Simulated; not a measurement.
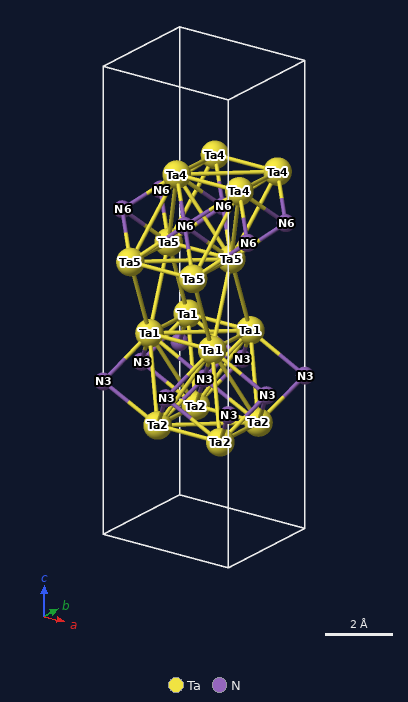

**Figure 1.** The structure as given in the input (ball-and-stick view of the 2 × 2 repeat of the cell, with the vacuum cut short, seen slightly off an axis; atoms are numbered from 1 in the order of the input). An atom can appear more than once, as a periodic image.

## Run report: Ta$_{2}$N, geometry relaxation (part 1 of 2)

- system: Ta$_{2}$N (slab, 6 atoms in the cell)
- method: DFT PBE+D3(BJ), scalar-relativistic, plane waves, PAW, PAW set soft_1, no spin polarisation

The input holds or restrains some coordinates. Forces given for the steps count only the free coordinates. Figures and captions count atoms from 1; the log counts them from 0 in places.

### Input file
```yaml
crystal:
  lattice:
    - [3.0708587544, 0.0, 0.0]
    - [-1.5354293772, 2.6594416927, 0.0]
    - [0.0, 0.0, 22.2140392832]
  atoms:
    - { symbol: Ta, position: [0.3333333333, 0.6666666667, 0.3135637996] }
    - { symbol: Ta, position: [0.6666666667, 0.3333333333, 0.2025745945] }
    - { symbol: "N", position: [0.0, 0.0, 0.25723503] }
    - { symbol: Ta, position: [0.6666666667, 0.8333333333, 0.537311583] }
    - { symbol: Ta, position: [0.3333333333, 1.1666666667, 0.4263109827] }
    - { symbol: "N", position: [1.0, 1.5, 0.4826403068] }
basis:
  ecutwfc: 420
kpoints:
  mp_grid: { grid: [12, 12, 1] }
hamiltonian:
  xc: pbe
  pseudopotentials: { kind: paw, paw: { folder: soft_1 } }
  dispersion: d3bj
scf:
  occupations: { method: gaussian, width: 0.1 }
output:
  forces: true
  eigenvalues: true
relax:
  adjacent_minimum: "off"
  f_tol: 0.003
  max_steps: 20
  constraints: [{ site: 1 }, { sites: [0, 2, 3, 4, 5], fix: xy }]
efield:
  axis: 3
  dipole_correction: true
  ramp_width: 0.04
```

Hardware: 1 thread of Arm Neoverse V1, 24 GiB of memory available, shared host.

Launched with:
```bash
dft run input.yaml --threads 1 --pin off --max-ram 3072MiB --backend cpu --events-out ev --progress --plain --runs-dir out
```

### What the program printed
```
Engine: dft, aarch64-unknown-linux-gnu
Pseudopotentials: kind: paw
Pseudopotential: Ta, paw, valence charge 13, recommended cutoff 420 eV (normal), [file]
Pseudopotential: N, paw, valence charge 5, recommended cutoff 420 eV (normal), [file]
Functional definition: PBE
  parameter kappa = 0.804
  parameter beta = 0.06672455060314922
  exchange = pbe_x(kappa = kappa, mu = beta*pi^2/3)
  correlation = pbe_c(beta = beta)
Crystal: 6 atoms, lattice volume = 181.417 Å³
Basis set: ecut = 420 eV, 3543 PW (Γ), exchange–correlation on 48×48×300 points (8 copies of the dense FFT grid, shifted against one another)
Bands: 38, of which v1, the nominal top of the filled ones, is band 31 counted from 1 (30 counted from 0)
Symmetry: 2 space group operations
Space group: Cm (ITA 8), of the structure as read, at distance tolerance 5.7e-5 Å
k-points: 43 of 144 (time reversal used)
Non-local potential: Ta, projectors of the file, l = 0: 3, l = 1: 2, l = 2: 2, l = 3: 1
Non-local potential: N, projectors of the file, l = 0: 2, l = 1: 2, l = 2: 1
PAW form: soft (Blöchl's): semilocal exchange-correlation on the pseudo side does not see the compensation charge
PAW one-centre angular grid: Ta, 590 points (default); XC on 64 Gauss nodes
PAW one-centre angular grid: N, 110 points (default); XC on 64 Gauss nodes
Initial density: superposition of atomic densities (neutral atoms: chi_scale 0, normalization atom)
Initial wavefunctions: pseudopotential atomic-orbital guess
Functional: x = pbe(κ = 0.804, μ = 0.2195149727645171), c = pbe(β = 0.06672455060314922)
SCF iter   1: F=—  HF=-40508.965724 eV  |F-HF|=—  |Δ(HF+E_count)|=         —  Δρ=8.11e-2  dr2=2.84e1  ethr=3.10e-3  p=0.000 e·Å  D=7.66e-9 V/Å  ΔV_dip=-0.00 eV  dr2_dipole=5.46e-6  V_vac-E_F(+/−)=6.57/6.57 eV  ⟨swp⟩=8.4  Hψ=8372  notcnv=0
efield: sawtooth ramp at fractional position 0.8499 (placed from the atoms, in the widest stretch of the axis that holds none; the zero of the levels goes with the place), width 0.0400; the density the first Hamiltonian is built on has a dipole p = 0.000 e·Å; the dipole correction subtracts the counter field D = 7.66e-9 V/Å, which shifts the + side's vacuum level by -0.00 eV against the − side's; the planar-averaged density in the ramp window peaks in size at 7.1e-7 e/Å³
preconditioner: auto → LDOS  [metal: Δε(μ)=0.032 eV  Ē_g=8.751 eV  σ=0.100 eV  W_gap=0.17  n_scr=16 (ndim 8)  ℏωp=15.1 eV  f_vac=0.475  D(μ)=5.25/eV (n_scr^D=16)  β→1.0]
SCF iter   2: F=—  HF=-40504.656486 eV  |F-HF|=—  |Δ(HF+E_count)|=    4.31e0  Δρ=3.04e-2  dr2=8.87e-1  ethr=3.10e-3  p=-0.001 e·Å  D=-8.11e-4 V/Å  ΔV_dip=0.02 eV  dr2_dipole=9.85e-5  V_vac-E_F(+/−)=4.99/4.97 eV  ⟨swp⟩=4.2  Hψ=4104  notcnv=0  defer=72
SCF iter   3: F=—  HF=-40504.710855 eV  |F-HF|=—  |Δ(HF+E_count)|=   5.44e-2  Δρ=5.85e-3  dr2=1.32e-1  ethr=1.43e-3  p=0.001 e·Å  D=8.20e-4 V/Å  ΔV_dip=-0.02 eV  dr2_dipole=4.30e-5  V_vac-E_F(+/−)=5.03/5.05 eV  ⟨swp⟩=3.8  Hψ=4107  notcnv=0  defer=69
SCF iter   4: F=—  HF=-40504.683978 eV  |F-HF|=—  |Δ(HF+E_count)|=   2.69e-2  Δρ=2.13e-3  dr2=9.74e-3  ethr=2.13e-4  p=0.000 e·Å  D=8.69e-5 V/Å  ΔV_dip=-0.00 eV  dr2_dipole=3.13e-5  V_vac-E_F(+/−)=5.04/5.04 eV  ⟨swp⟩=2.2  Hψ=2884  notcnv=0  defer=74
SCF iter   5: F=—  HF=-40504.683468 eV  |F-HF|=—  |Δ(HF+E_count)|=   5.11e-4  Δρ=6.45e-4  dr2=9.05e-4  ethr=1.57e-5  p=0.000 e·Å  D=7.23e-5 V/Å  ΔV_dip=-0.00 eV  dr2_dipole=8.74e-7  V_vac-E_F(+/−)=5.00/5.01 eV  ⟨swp⟩=3.0  Hψ=3086  notcnv=0  defer=74
SCF iter   6: F=—  HF=-40504.683540 eV  |F-HF|=—  |Δ(HF+E_count)|=   7.20e-5  Δρ=1.80e-4  dr2=6.47e-5  ethr=1.46e-6  p=0.000 e·Å  D=6.24e-5 V/Å  ΔV_dip=-0.00 eV  dr2_dipole=9.66e-8  V_vac-E_F(+/−)=5.00/5.00 eV  ⟨swp⟩=3.0  Hψ=2986  notcnv=0  defer=74
SCF iter   7: F=—  HF=-40504.683654 eV  |F-HF|=—  |Δ(HF+E_count)|=   1.14e-4  Δρ=5.72e-5  dr2=5.97e-6  ethr=1.04e-7  p=-0.000 e·Å  D=-9.59e-6 V/Å  ΔV_dip=0.00 eV  dr2_dipole=5.70e-8  V_vac-E_F(+/−)=4.99/4.99 eV  ⟨swp⟩=2.8  Hψ=3035  notcnv=0  defer=74
SCF iter   8: F=—  HF=-40504.683656 eV  |F-HF|=—  |Δ(HF+E_count)|=   2.52e-6  Δρ=9.92e-6  dr2=2.63e-7  ethr=9.63e-9  p=-0.000 e·Å  D=-3.10e-6 V/Å  ΔV_dip=0.00 eV  dr2_dipole=4.29e-10  V_vac-E_F(+/−)=4.99/4.99 eV  ⟨swp⟩=3.4  Hψ=3320  notcnv=0  defer=74
iter 9 did not close the SCF: its close was put off until two iterations running show no level that it waits for move by more than its bar (scf_convergence_deferred on its scf_iter line)
SCF iter   9: F=-40504.683657 eV  HF=-40504.683657 eV  |F-HF|=1.50e-8  |Δ(HF+E_count)|=   2.81e-7  Δρ=2.75e-6  dr2=2.08e-8  ethr=3.63e-10  p=-0.000 e·Å  D=-8.27e-6 V/Å  ΔV_dip=0.00 eV  dr2_dipole=8.72e-11  V_vac-E_F(+/−)=4.99/4.99 eV  ⟨swp⟩=16.5  Hψ=8772  notcnv=0
iter 10 did not close the SCF: its close was put off until two iterations running show no level that it waits for move by more than its bar (scf_convergence_deferred on its scf_iter line)
SCF iter  10: F=-40504.683657 eV  HF=-40504.683657 eV  |F-HF|=1.82e-10  |Δ(HF+E_count)|=   2.21e-8  Δρ=9.00e-7  dr2=2.80e-9  ethr=3.36e-11  p=-0.000 e·Å  D=-6.19e-6 V/Å  ΔV_dip=0.00 eV  dr2_dipole=1.26e-11  V_vac-E_F(+/−)=4.99/4.99 eV  ⟨swp⟩=3.0  Hψ=5681  notcnv=0
SCF iter  11: F=-40504.683657 eV  HF=-40504.683657 eV  |F-HF|=6.55e-11  |Δ(HF+E_count)|=   1.34e-9  Δρ=2.39e-7  dr2=1.80e-10  ethr=4.51e-12  p=-0.000 e·Å  D=-7.07e-6 V/Å  ΔV_dip=0.00 eV  dr2_dipole=1.58e-12  V_vac-E_F(+/−)=4.99/4.99 eV  ⟨swp⟩=1.4  Hψ=4769  notcnv=0
SCF 1 converged in 11 iterations: F = -40504.683657 eV  dr2 = 1.80e-10
  greatest PAW one-centre occupation: 0.999 electrons in one spin orbital (limit 2), on the Ta atom at site 4 (counted from 0), in its partial waves of l = 0
relax step   1: F+E_penalty+E_count = -40504.68365677 eV  Δ(F+E_penalty+E_count) = +0.000e0 eV  max|allowed force component| = 6.284e-1 eV/Å  Δτ_max = 0.0000 Å  (11 SCF iters, dr2 threshold 2.25e-7 eV, accepted)
Initial density: handed on by an earlier stage of this run
Initial wavefunctions: those handed on with the density
SCF iter   1: F=—  HF=-40504.717081 eV  |F-HF|=—  |Δ(HF+E_count)|=         —  Δρ=1.38e-2  dr2=2.95e0  ethr=3.10e-3  p=-0.000 e·Å  D=-7.08e-6 V/Å  ΔV_dip=0.00 eV  dr2_dipole=5.89e-1  V_vac-E_F(+/−)=5.02/5.02 eV  ⟨swp⟩=6.1  Hψ=4970  notcnv=0  defer=35
efield: sawtooth ramp at fractional position 0.8499 (handed on by an earlier solve), width 0.0400; the density the first Hamiltonian is built on has a dipole p = -0.000 e·Å; the dipole correction subtracts the counter field D = -7.08e-6 V/Å, which shifts the + side's vacuum level by +0.00 eV against the − side's; the planar-averaged density in the ramp window peaks in size at 3.4e-6 e/Å³
preconditioner: auto → LDOS  [metal: Δε(μ)=0.002 eV  Ē_g=7.630 eV  σ=0.100 eV  W_gap=0.01  n_scr=16 (ndim 8)  ℏωp=15.1 eV  f_vac=0.491  D(μ)=4.51/eV (n_scr^D=14)  β→1.0]
SCF iter   2: F=—  HF=-40504.620429 eV  |F-HF|=—  |Δ(HF+E_count)|=   9.67e-2  Δρ=4.90e-3  dr2=2.38e-1  ethr=3.10e-3  p=0.003 e·Å  D=2.77e-3 V/Å  ΔV_dip=-0.06 eV  dr2_dipole=7.97e-3  V_vac-E_F(+/−)=4.91/4.98 eV  ⟨swp⟩=2.0  Hψ=2253  notcnv=0  defer=65
SCF iter   3: F=—  HF=-40504.599212 eV  |F-HF|=—  |Δ(HF+E_count)|=   2.12e-2  Δρ=1.41e-3  dr2=1.07e-2  ethr=3.84e-4  p=0.003 e·Å  D=2.84e-3 V/Å  ΔV_dip=-0.06 eV  dr2_dipole=1.80e-3  V_vac-E_F(+/−)=4.92/4.99 eV  ⟨swp⟩=2.3  Hψ=2412  notcnv=0  defer=67
SCF iter   4: F=—  HF=-40504.597127 eV  |F-HF|=—  |Δ(HF+E_count)|=   2.09e-3  Δρ=4.42e-4  dr2=8.65e-4  ethr=1.72e-5  p=0.002 e·Å  D=1.67e-3 V/Å  ΔV_dip=-0.04 eV  dr2_dipole=3.71e-5  V_vac-E_F(+/−)=4.96/4.99 eV  ⟨swp⟩=3.2  Hψ=3142  notcnv=0  defer=67
SCF iter   5: F=—  HF=-40504.597104 eV  |F-HF|=—  |Δ(HF+E_count)|=   2.23e-5  Δρ=1.55e-4  dr2=5.33e-5  ethr=1.39e-6  p=0.001 e·Å  D=1.24e-3 V/Å  ΔV_dip=-0.03 eV  dr2_dipole=1.32e-5  V_vac-E_F(+/−)=4.96/4.99 eV  ⟨swp⟩=2.1  Hψ=2373  notcnv=0  defer=67
SCF iter   6: F=-40504.597134 eV  HF=-40504.597140 eV  |F-HF|=6.64e-6  |Δ(HF+E_count)|=   3.60e-5  Δρ=5.54e-5  dr2=1.04e-5  ethr=3.98e-8  p=0.001 e·Å  D=7.87e-4 V/Å  ΔV_dip=-0.02 eV  dr2_dipole=2.86e-7  V_vac-E_F(+/−)=4.97/4.98 eV  ⟨swp⟩=14.9  Hψ=8969  notcnv=0
SCF 2 converged in 6 iterations: F = -40504.597134 eV  dr2 = 1.04e-5
  greatest PAW one-centre occupation: 0.999 electrons in one spin orbital (limit 2), on the Ta atom at site 0 (counted from 0), in its partial waves of l = 0
relax step   2: F+E_penalty+E_count = -40504.59713369 eV  Δ(F+E_penalty+E_count) = +8.652e-2 eV  max|allowed force component| = 1.582e0 eV/Å  Δτ_max = 0.1950 Å  (6 SCF iters, dr2 threshold 2.47e-5 eV, rejected (line search))
iter 1 solved again at ethr=9.10e-4 eV; its pass at ethr=3.10e-3 eV (dr2=5.64e-1 eV) is discarded
SCF iter   1: F=—  HF=-40504.742548 eV  |F-HF|=—  |Δ(HF+E_count)|=         —  Δρ=7.64e-3  dr2=6.01e-1  ethr=9.10e-4  p=0.001 e·Å  D=7.87e-4 V/Å  ΔV_dip=-0.02 eV  dr2_dipole=5.83e-2  V_vac-E_F(+/−)=4.93/4.95 eV  ⟨swp⟩=1.7  Hψ=5784  notcnv=0  defer=69
efield: sawtooth ramp at fractional position 0.8499 (handed on by an earlier solve), width 0.0400; the density the first Hamiltonian is built on has a dipole p = 0.001 e·Å; the dipole correction subtracts the counter field D = 7.87e-4 V/Å, which shifts the + side's vacuum level by -0.02 eV against the − side's; the planar-averaged density in the ramp window peaks in size at 1.7e-6 e/Å³
eigensolver tolerance schedule calibrated: the retry pair's looser diagonalisation under-reported the residual by θ = 0.06 (0.11/decade); ethr = c·dr2/N_el runs at the constant in force after the calibration composes with the one it found (an armed cap, an earlier calibration), c = 7.7e-2
preconditioner: auto → LDOS  [metal: Δε(μ)=0.012 eV  Ē_g=7.570 eV  σ=0.100 eV  W_gap=0.07  n_scr=16 (ndim 8)  ℏωp=15.1 eV  f_vac=0.482  D(μ)=4.13/eV (n_scr^D=14)  β→1.0]
SCF iter   2: F=—  HF=-40504.712984 eV  |F-HF|=—  |Δ(HF+E_count)|=   2.96e-2  Δρ=1.96e-3  dr2=1.74e-2  ethr=7.48e-4  p=-0.002 e·Å  D=-2.19e-3 V/Å  ΔV_dip=0.05 eV  dr2_dipole=2.93e-3  V_vac-E_F(+/−)=5.03/4.98 eV  ⟨swp⟩=2.9  Hψ=2337  notcnv=0  defer=69
SCF iter   3: F=—  HF=-40504.710275 eV  |F-HF|=—  |Δ(HF+E_count)|=   2.71e-3  Δρ=8.71e-4  dr2=4.47e-3  ethr=2.16e-5  p=0.000 e·Å  D=1.77e-4 V/Å  ΔV_dip=-0.00 eV  dr2_dipole=4.38e-4  V_vac-E_F(+/−)=4.99/4.99 eV  ⟨swp⟩=3.2  Hψ=3404  notcnv=0  defer=69
SCF iter   4: F=—  HF=-40504.709775 eV  |F-HF|=—  |Δ(HF+E_count)|=   5.00e-4  Δρ=2.41e-4  dr2=4.60e-4  ethr=5.56e-6  p=-0.000 e·Å  D=-2.58e-4 V/Å  ΔV_dip=0.01 eV  dr2_dipole=3.35e-5  V_vac-E_F(+/−)=5.00/4.99 eV  ⟨swp⟩=2.1  Hψ=2226  notcnv=0  defer=69
SCF iter   5: F=—  HF=-40504.709763 eV  |F-HF|=—  |Δ(HF+E_count)|=   1.21e-5  Δρ=5.16e-5  dr2=1.13e-5  ethr=5.73e-7  p=-0.000 e·Å  D=-1.41e-4 V/Å  ΔV_dip=0.00 eV  dr2_dipole=7.48e-7  V_vac-E_F(+/−)=4.99/4.99 eV  ⟨swp⟩=2.3  Hψ=2527  notcnv=0  defer=69
SCF iter   6: F=—  HF=-40504.709793 eV  |F-HF|=—  |Δ(HF+E_count)|=   3.05e-5  Δρ=1.42e-5  dr2=9.06e-7  ethr=1.41e-8  p=-0.000 e·Å  D=-4.45e-5 V/Å  ΔV_dip=0.00 eV  dr2_dipole=2.59e-7  V_vac-E_F(+/−)=4.99/4.99 eV  ⟨swp⟩=3.1  Hψ=3397  notcnv=0  defer=70
iter 7 did not close the SCF: its close was put off until two iterations running show no level that it waits for move by more than its bar (scf_convergence_deferred on its scf_iter line)
SCF iter   7: F=-40504.709794 eV  HF=-40504.709794 eV  |F-HF|=4.96e-9  |Δ(HF+E_count)|=   1.79e-7  Δρ=4.83e-6  dr2=8.66e-8  ethr=1.24e-10  p=0.000 e·Å  D=1.31e-5 V/Å  ΔV_dip=-0.00 eV  dr2_dipole=4.01e-10  V_vac-E_F(+/−)=4.99/4.99 eV  ⟨swp⟩=16.1  Hψ=9481  notcnv=0
iter 8 did not close the SCF: its close was put off until two iterations running show no level that it waits for move by more than its bar (scf_convergence_deferred on its scf_iter line)
SCF iter   8: F=-40504.709794 eV  HF=-40504.709794 eV  |F-HF|=6.24e-9  |Δ(HF+E_count)|=   3.30e-8  Δρ=1.88e-6  dr2=2.31e-8  ethr=1.08e-10  p=0.000 e·Å  D=3.57e-5 V/Å  ΔV_dip=-0.00 eV  dr2_dipole=2.23e-9  V_vac-E_F(+/−)=4.99/4.99 eV  ⟨swp⟩=3.1  Hψ=6604  notcnv=0
SCF iter   9: F=-40504.709794 eV  HF=-40504.709794 eV  |F-HF|=2.00e-9  |Δ(HF+E_count)|=   9.43e-9  Δρ=1.01e-6  dr2=4.40e-9  ethr=2.87e-11  p=0.000 e·Å  D=4.53e-5 V/Å  ΔV_dip=-0.00 eV  dr2_dipole=1.22e-10  V_vac-E_F(+/−)=4.99/4.99 eV  ⟨swp⟩=2.4  Hψ=5253  notcnv=0
SCF 3 converged in 9 iterations: F = -40504.709794 eV  dr2 = 4.40e-9
relax step   3: F+E_penalty+E_count = -40504.70979354 eV  Δ(F+E_penalty+E_count) = -2.614e-2 eV  max|allowed force component| = 3.782e-1 eV/Å  Δτ_max = 0.0943 Å  (9 SCF iters, dr2 threshold 1.00e-7 eV, accepted)
SCF iter   1: F=—  HF=-40504.718186 eV  |F-HF|=—  |Δ(HF+E_count)|=         —  Δρ=1.40e-3  dr2=2.35e-2  ethr=2.54e-4  p=0.000 e·Å  D=4.53e-5 V/Å  ΔV_dip=-0.00 eV  dr2_dipole=3.17e-4  V_vac-E_F(+/−)=4.98/4.98 eV  ⟨swp⟩=2.0  Hψ=2877  notcnv=0  defer=70
efield: sawtooth ramp at fractional position 0.8499 (handed on by an earlier solve), width 0.0400; the density the first Hamiltonian is built on has a dipole p = 0.000 e·Å; the dipole correction subtracts the counter field D = 4.53e-5 V/Å, which shifts the + side's vacuum level by -0.00 eV against the − side's; the planar-averaged density in the ramp window peaks in size at 9.7e-7 e/Å³
preconditioner: auto → LDOS  [metal: Δε(μ)=0.031 eV  Ē_g=7.601 eV  σ=0.100 eV  W_gap=0.18  n_scr=16 (ndim 8)  ℏωp=15.1 eV  f_vac=0.483  D(μ)=4.32/eV (n_scr^D=14)  β→1.0]
SCF iter   2: F=—  HF=-40504.716631 eV  |F-HF|=—  |Δ(HF+E_count)|=   1.56e-3  Δρ=4.42e-4  dr2=8.48e-4  ethr=3.79e-5  p=-0.000 e·Å  D=-1.52e-4 V/Å  ΔV_dip=0.00 eV  dr2_dipole=1.03e-5  V_vac-E_F(+/−)=4.99/4.99 eV  ⟨swp⟩=2.0  Hψ=2238  notcnv=0  defer=67
SCF iter   3: F=—  HF=-40504.716652 eV  |F-HF|=—  |Δ(HF+E_count)|=   2.05e-5  Δρ=2.96e-4  dr2=4.32e-4  ethr=1.37e-6  p=-0.000 e·Å  D=-1.94e-5 V/Å  ΔV_dip=0.00 eV  dr2_dipole=2.47e-7  V_vac-E_F(+/−)=4.99/4.99 eV  ⟨swp⟩=3.0  Hψ=3158  notcnv=0  defer=67
SCF iter   4: F=—  HF=-40504.716544 eV  |F-HF|=—  |Δ(HF+E_count)|=   1.08e-4  Δρ=4.48e-5  dr2=5.29e-6  ethr=6.97e-7  p=-0.000 e·Å  D=-5.10e-5 V/Å  ΔV_dip=0.00 eV  dr2_dipole=8.87e-8  V_vac-E_F(+/−)=4.99/4.99 eV  ⟨swp⟩=2.1  Hψ=2524  notcnv=0  defer=67
SCF iter   5: F=-40504.716546 eV  HF=-40504.716546 eV  |F-HF|=5.77e-8  |Δ(HF+E_count)|=   1.73e-6  Δρ=1.34e-5  dr2=3.10e-7  ethr=8.54e-9  p=-0.000 e·Å  D=-2.37e-5 V/Å  ΔV_dip=0.00 eV  dr2_dipole=2.13e-9  V_vac-E_F(+/−)=4.99/4.99 eV  ⟨swp⟩=13.1  Hψ=8355  notcnv=0
SCF 4 converged in 5 iterations: F = -40504.716546 eV  dr2 = 3.10e-7
relax step   4: F+E_penalty+E_count = -40504.71654583 eV  Δ(F+E_penalty+E_count) = -6.752e-3 eV  max|allowed force component| = 3.761e-2 eV/Å  Δτ_max = 0.0210 Å  (5 SCF iters, dr2 threshold 8.94e-6 eV, accepted)
```
